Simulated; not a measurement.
# BiAs (buckled honeycomb monolayer): band edges against the vacuum level, part 2 of 2

Wanted: ionisation potential and electron affinity of BiAs (buckled honeycomb monolayer) from density functionals and G0W0.

Density functionals and G0W0, plane waves, PAW, Coulomb interaction cut off across the vacuum. Known limits of the many-body steps: not at the basis limit; coarse mesh for a sheet; no spin-orbit coupling.

So far. Step 6 (G0W0@PBEsol, 127 bands, 6×6×1 mesh): The gap on the mesh goes from 1.12 eV to 1.57 eV, a correction of +0.45 eV, though a band edge has moved to another state. Step 7 (G0W0@PBEsol, 332 bands, 6×6×1 mesh): Against the run with 6×6×1 mesh, 112 empty bands, screening to 27 eV, PAW set soft_1 files, the gap moves by +0.17 eV.

### 8. G0W0@PBEsol, 697 bands, 6×6×1 mesh

Level of this step: G0W0 on PBEsol, plane waves, PAW; PAW set soft_1.

Contents of input.yaml:

```yaml
crystal:
  lattice:
    - [3.9304314177, 0.0, 0.0]
    - [-1.9652157088, 3.4038534556, 0.0]
    - [0.0, 0.0, 26.3]
  atoms:
    - { symbol: As, position: [0.3333333333, 0.6666666667, 0.4706278333] }
    - { symbol: Bi, position: [0.6666666667, 0.3333333333, 0.5293721667] }
  periodic: [true, true, false]
kpoints:
  mp_grid: { grid: [6, 6, 1] }
hamiltonian:
  xc: pbesol
  pseudopotentials: { kind: paw, paw: { folder: soft_1 }, xc_functional: pbe }
scf:
  occupations: { method: fixed }
  convergence: { dr2_threshold: 1.0e-10 }
gw:
  n_empty_bands: 682
  ecut_chi: 90.0
  qp_bands: [v2, c2]
  qp_kpoints: band_edges
  screening: { model: contour_deformation }
```

Started as:

```sh
$ dft run input.yaml --threads 4 --pin off --max-ram 17510MiB --backend cpu --events-out ev --progress --plain --runs-dir out
```

Numbers of over 12 decimals in the logs are rounded to 6 here.

The log of the run:

```text
[...]
Crystal: 2 atoms, lattice volume = 351.858 Å³
Basis set: ecut = 420 eV, 6951 PW (Γ)
Bands: 19, of which v1, the nominal top of the filled ones, is band 15 counted from 1 (14 counted from 0)
Symmetry: 6 space group operations
[...]
k-points: 7 of 36 (time reversal used)
[...]
1    17     -1.5827    -8.1423    -3.5341   -11.9821  0.7023    -1.2690    -1.2770  root
[...]
6    14     -6.8719   -14.9848     1.8127   -12.7530  0.6318    -7.3079    -7.2910  root
     6    15     -6.7284   -14.9004     1.6210   -12.8121  0.6570    -7.2153    -7.1957  root
     6    16     -3.1696    -7.4370    -3.1594   -10.8483  0.6980    -2.9133    -2.9177  root
     6    17     -1.3249    -7.3815    -3.8773   -11.5136  0.6522    -1.0645    -1.0702  root
[key lines of the parts left out:]
SCF converged after 13 iterations
Free energy (F): -17057.076472 eV
Fermi energy:    -4.768903 eV
```

It took 3.6 min on 4 threads of Intel Xeon 6975P-C (Granite Rapids), shared host; peak memory 8.3 GiB.

Numbers from this step:

| Quantity | Value |
| --- | --- |
| bands summed | 697 |
| plane waves in the screening matrix | 611 |
| G0W0 gap on the mesh | 1.830 eV |
| k of the valence top | 0, 0, 0 |
| k of the conduction bottom | 0, 0, 0 |
| starting gap on the mesh | 1.118 eV |
| least direct G0W0 gap on the computed points | 1.830 eV |

Against the run with 6×6×1 mesh, 317 empty bands, screening to 54 eV, PAW set soft_1 files, the gap moves by +0.09 eV.

### 9. G0W0@PBEsol, 1268 bands, 6×6×1 mesh

Changes to input.yaml since step 8:

```diff
@@ -16,6 +16,5 @@
   occupations: { method: fixed }
-  convergence: { dr2_threshold: 1.0e-10 }
 gw:
-  n_empty_bands: 682
-  ecut_chi: 90.0
+  n_empty_bands: 1253
+  ecut_chi: 135.0
   qp_bands: [v2, c2]
```

The log of the run:

```text
[...]
Crystal: 2 atoms, lattice volume = 351.858 Å³
Basis set: ecut = 420 eV, 6951 PW (Γ)
Bands: 19, of which v1, the nominal top of the filled ones, is band 15 counted from 1 (14 counted from 0)
Symmetry: 6 space group operations
[...]
k-points: 7 of 36 (time reversal used)
[...]
1    17     -1.5826    -8.1423    -3.6395   -11.9820  0.7002    -1.3798    -1.3823  root
[...]
6    14     -6.8717   -14.9848     1.7214   -12.7530  0.6314    -7.4033    -7.3820  root
     6    15     -6.7282   -14.9004     1.5259   -12.8121  0.6567    -7.3199    -7.2906  root
     6    16     -3.1694    -7.4370    -3.2327   -10.8483  0.6977    -2.9887    -2.9908  root
     6    17     -1.3247    -7.3814    -3.9618   -11.5135  0.6532    -1.1520    -1.1545  root
[key lines of the parts left out:]
SCF converged after 10 iterations
Free energy (F): -17057.076472 eV
Fermi energy:    -4.768718 eV
```

The job ended after 16 min (4 threads; peak memory 9.9 GiB; 60 min of CPU time).

This step gave:

- bands summed: 1268
- plane waves in the screening matrix: 1285
- G0W0 gap on the mesh: 1.835 eV
- k of the valence top: 0, 0, 0
- k of the conduction bottom: 0, 0, 0
- starting gap on the mesh: 1.118 eV
- least direct G0W0 gap on the computed points: 1.835 eV

Against the run with 6×6×1 mesh, 682 empty bands, screening to 90 eV, PAW set soft_1 files, the gap moves by +0.005 eV.

### 10. Edges on one scale

Energies in eV below the vacuum level of the top face. Times are wall times on 4 threads of Intel Xeon 6975P-C (Granite Rapids), shared host, good to a factor of about two.

| level | mesh | ionisation potential | electron affinity | difference | time |
| --- | --- | --- | --- | --- | --- |
| PBEsol | 6×6×1 | 4.30 | 3.18 | 1.12 | 2.1 s |
| r2SCAN | 6×6×1 | 4.40 | 2.89 | 1.52 | 3.5 s |
| HSE06 | 3×3×1 | 4.40 | 2.55 | 1.85 | 12 s |
| PBE0 | 3×3×1 | 4.75 | 2.21 | 2.54 | 11 s |
| G0W0@PBEsol, 127 bands | 6×6×1 | 4.07 | 2.50 | 1.57 | 11 s |
| G0W0@PBEsol, 332 bands | 6×6×1 | 4.42 | 2.68 | 1.74 | 46 s |
| G0W0@PBEsol, 697 bands | 6×6×1 | 4.66 | 2.83 | 1.83 | 3.6 min |
| G0W0@PBEsol, 1268 bands | 6×6×1 | 4.79 | 2.95 | 1.84 | 16 min |

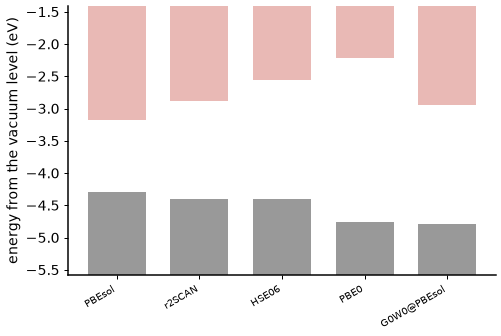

Valence (lower) and conduction (upper) bands against the vacuum level.

### 11. Summary of results

```yaml
pbesol: IP 4.30 eV, EA 3.18 eV
r2scan: IP 4.40 eV, EA 2.89 eV
hse06: IP 4.40 eV, EA 2.55 eV
pbe0: IP 4.75 eV, EA 2.21 eV
g0w0_pbesol_1268_bands_short_of_the_band_limit: IP 4.79 eV, EA 2.95 eV
estimated_g0w0_limit: IP 4.94 eV, EA 3.09 eV
known_limits: not at the basis limit; coarse mesh for a sheet; no spin-orbit coupling
```

What this shows: From 127 to 1268 bands the ionisation potential grows by +0.71 eV while the gap changes by +0.27 eV. A line in one over the bands estimates limits of 4.94 eV and 3.09 eV; the pair below gives 4.88 eV for the first, so the estimate is still climbing and is likely low. Against PBEsol, G0W0 at that limit moves the valence edge by −0.64 eV and the conduction edge by +0.08 eV. The sheet has a dipole: the vacuum levels of its two faces differ (by 0.94 eV in one of the runs), so the bottom face's values shift. Absolute G0W0 levels, the valence edge above all, usually converge more slowly with bands than the gap, and all values hold for this one mesh. Where an edge is built on 6p states of lead, bismuth or thallium, scalar-relativistic gaps usually stand too wide, by a few tenths to over one eV. The mesh in the plane is coarse for a sheet; gap and any exciton binding can still move on denser ones. The many-body steps are scalar-relativistic: spin-orbit coupling is not in them.

[Paths, hosts, dates, memory and timing lines, banners, echoed tables and standing remarks are left out of the program output.]

[Logs are printed without paths, hosts, clocks, repeated set-up lines and the standing remarks that a program may print on its own settings, such as how far it seeks lower states.]

[Runs of the session that timed out or met a known fault of the program may be left out.]

[Cells called generated may have been cut or substituted from an entry of the Crystallography Open Database or the Materials Project.]

[Hosts, paths, dates, database ids (printed as entryN), source tags and the programs' standing remarks are cut or masked in the printed files.]
